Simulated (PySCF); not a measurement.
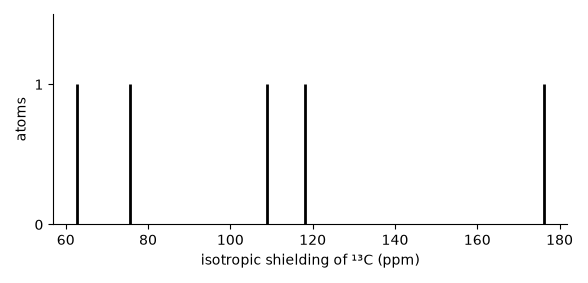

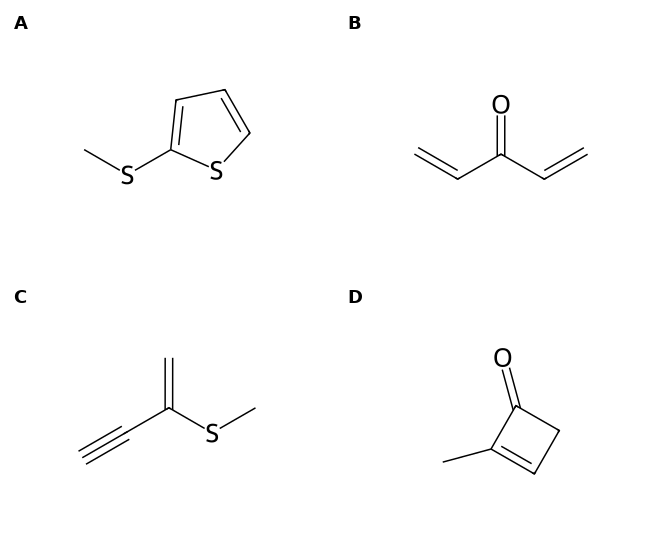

The sticks are computed shieldings of one of the molecules, for one fixed geometry (PBE0-D3(BJ)/def2-SVP) with near-equal lines merged to their mean. Low shielding means a high chemical shift. Method: GIAO PBE0/def2-SVP NMR shielding, non-relativistic, gas phase (PySCF 2.14.0).

**Which molecule gives this pattern?**

C, `C#CC(=C)SC`. Its 5 C atoms give lines at 62.6, 75.6, 109.0, 118.1, 176.1 ppm.

Timing: 4 timed runs behind this (PBE0/def2-SVP NMR shielding; inputs of 12 to 13 atoms) took 7.9 to 20 s of wall time each, on one thread (processor not recorded).
